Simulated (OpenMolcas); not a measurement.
# UHF/aug-pcseg-1 (PCM ethanol) run of CH5OSi (SMILES [CH2]O[SiH3])

Aim: the vertical ionisation energy of CH5OSi at UHF/aug-pcseg-1 (PCM ethanol), from 2 runs. 

Program for the calculation: OpenMolcas 26.06.

2 further runs of the same task are left out: 1 that didn't finish, 1 set aside as unsound or not needed.

## Step 1: Starting point

The species is CH5OSi (8 atoms), meant as a doublet with charge 0. SMILES: `[CH2]O[SiH3]`. The shape is that of a GFN2-xTB optimisation. This is one conformer, not always the lowest.

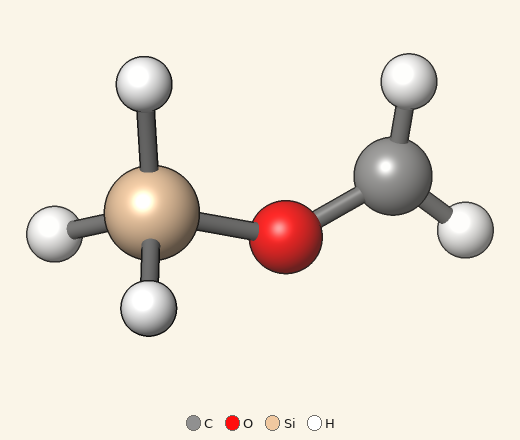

The structure, seen from a chosen angle (carbon grey, oxygen red, silicon light orange, hydrogen white).

## Step 2: Energy and gradient at UHF/aug-pcseg-1 (PCM ethanol)

Input file calc.input:

```
&GATEWAY
  BasLib
  $CurrDir
  Coord
  8
  angstrom
  C       -0.581920       0.826180      -1.214720
  O       -0.012450      -0.205200      -0.592390
  Si       0.424400      -0.667790       0.900730
  H       -0.643270       0.771430      -2.283780
  H       -0.837430       1.712660      -0.667600
  H        0.108040       0.354200       1.898660
  H        1.865790      -0.892550       0.813090
  H       -0.323150      -1.898940       1.146010
  Basis
  aug-pcseg-1
  Group
  NoSym
  RF-Input
  PCM-Model
  Solvent=ethanol
  End of RF-Input

&SEWARD

&SCF
  UHF
  Spin
  2
  PrOrbitals
  1 1

&ALASKA
```

The basis set aug-pcseg-1 is read from a file made from the Basis Set Exchange's data (not shown).

The run is started by

```console
$ export MOLCAS_MEM=1860
$ pymolcas calc.input > calc.log
```

The log of the run:

```text
--- Start Module: gateway ---
[...]
--- Stop Module: gateway /rc=_RC_ALL_IS_WELL_ ---
[...]
      Basis functions          118
[...]
--- Start Module: scf ---
[...]
       Convergence after  12 Iterations
[...]
::    Total SCF energy                               -404.5837298523
[...]
      Total spin, S                                     0.5061813438
[...]
      Total electronic charge=   33.000000
      Total            charge=   -0.000000
[...]
      Dipole Moment (debye):
      Origin of the operator (angstrom)=    0.0797   -0.1967    0.0338
                   X=  1.8065E-01               Y= -2.2380E-02               Z=  1.4044E+00           Total=  1.4162E+00
      Quadrupole Moment (debye*angstrom):
[...]
--- Stop Module: scf /rc=_RC_ALL_IS_WELL_ ---
[...]
--- Start Module: alaska ---
[...]
 *              Molecular gradients               *
 **************************************************
  Irreducible representation: a
 ------------------------------------------------------------------------------------------
                              X                       Y                       Z
 ------------------------------------------------------------------------------------------
  C1                5.07847145018347E-03   -3.29598577405044E-03   -1.11227402982905E-03
  O2                8.67998971726641E-03   -7.65772545525900E-03    4.46096112808405E-02
  SI3               1.41605465471599E-02   -7.24852082407459E-02    2.12468818581062E-02
  H4               -7.31831871027544E-04   -3.09159521222402E-04    2.89608489879178E-03
  H5               -4.78937336985341E-04   -3.44315104434756E-03   -3.31447969601073E-03
  H6                5.79334606941763E-02   -6.58903960548143E-02   -6.40850172087162E-02
  H7               -1.83549165321294E-01    3.29762047810045E-02    2.16414572898360E-02
  H8                9.86993804764551E-02    2.45948944131551E-01   -6.06643389197692E-03
[...]
--- Stop Module: alaska /rc=_RC_ALL_IS_WELL_ ---
[...]
```

Run time: 25 s. Hardware: 1 thread of Arm Neoverse V1, shared host; peak memory 0.74 GiB.

## Step 3: The singlet cation at the same level

Input file calc.inp:

```
* CH5OSi Hartree-Fock
&GATEWAY
BasLib = $CurrDir
Coord
8
angstrom
C       -0.581920       0.826180      -1.214720
O       -0.012450      -0.205200      -0.592390
Si       0.424400      -0.667790       0.900730
H       -0.643270       0.771430      -2.283780
H       -0.837430       1.712660      -0.667600
H        0.108040       0.354200       1.898660
H        1.865790      -0.892550       0.813090
H       -0.323150      -1.898940       1.146010
Basis = aug-pcseg-1
Group = NoSym
RF-Input
PCM-Model
Solvent=ethanol
End of RF-Input
&SEWARD
&SCF
Charge = 1
PrOrbitals = 1 1
&ALASKA
```

The basis set aug-pcseg-1 is read from a file made from the Basis Set Exchange's data (not shown).

The run is started by

```console
$ export MOLCAS_MEM=1860
$ pymolcas calc.inp > calc.log
```

The log of the run:

```text
--- Start Module: gateway ---
[...]
--- Stop Module: gateway /rc=_RC_ALL_IS_WELL_ ---
[...]
      Basis functions          118
[...]
--- Start Module: scf ---
[...]
       Convergence after  16 Iterations
[...]
::    Total SCF energy                               -404.4311532691
[...]
      Total spin, S                                     0.0000000000
[...]
      Total electronic charge=   32.000000
      Total            charge=    1.000000
[...]
      Dipole Moment (debye):
      Origin of the operator (angstrom)=    0.0797   -0.1967    0.0338
                   X= -2.2040E+00               Y=  3.5426E+00               Z= -2.9893E+00           Total=  5.1326E+00
      Center of Charge (angstrom)
[...]
--- Stop Module: scf /rc=_RC_ALL_IS_WELL_ ---
[...]
--- Start Module: alaska ---
[...]
 *              Molecular gradients               *
 **************************************************
  Irreducible representation: a
 ------------------------------------------------------------------------------------------
                              X                       Y                       Z
 ------------------------------------------------------------------------------------------
  C1               -7.25113290288597E-02    9.76825914760742E-02   -6.58053569270489E-02
  O2                8.24089680504829E-02   -1.22760003561115E-01    1.48843667104978E-01
  SI3               2.19577635497181E-04   -6.08859012722167E-02   -3.49818991781667E-02
  H4                5.59408354458574E-03    5.05913822068355E-03    8.86181343283132E-03
  H5                7.23026136528016E-03   -5.39778366044263E-03   -9.57813260420126E-03
  H6                6.14568125167341E-02   -7.07269131127153E-02   -6.26732891510136E-02
  H7               -1.91242695608925E-01    3.29235089304046E-02    3.04679145855139E-02
  H8                1.05865487495794E-01    2.56570716195264E-01    1.14368669477805E-03
[...]
--- Stop Module: alaska /rc=_RC_ALL_IS_WELL_ ---
[...]
```

Wall time 28 s (1 thread of Arm Neoverse V1, shared host); peak memory 0.74 GiB.

## Step 4: Outcome

At UHF/aug-pcseg-1 (PCM ethanol):

| quantity | value |
| --- | --- |
| doublet CH5OSi: total energy | -404.58373 Eh |
| doublet CH5OSi: dipole moment | 1.42 D |
| doublet CH5OSi: HOMO energy (highest over α and β) | -8.28 eV |
| doublet CH5OSi: LUMO energy (lowest over α and β) | 1.13 eV |
| doublet CH5OSi: ⟨S²⟩ | 0.762 |
| singlet cation: total energy | -404.43115 Eh |
| singlet cation: HOMO energy | -11.36 eV |
| singlet cation: LUMO energy | -0.13 eV |
| singlet cation: HOMO–LUMO gap | 11.23 eV |
| vertical ionisation energy (to the singlet cation) | 4.152 eV |

The vertical ionisation energy comes to 4.15 eV (96 kcal/mol). The continuum is in equilibrium with both charges, so this lies below a true vertical value in solution, where the slow polarisation stays frozen. Only the singlet of the ionised species was computed; a triplet could lie lower.
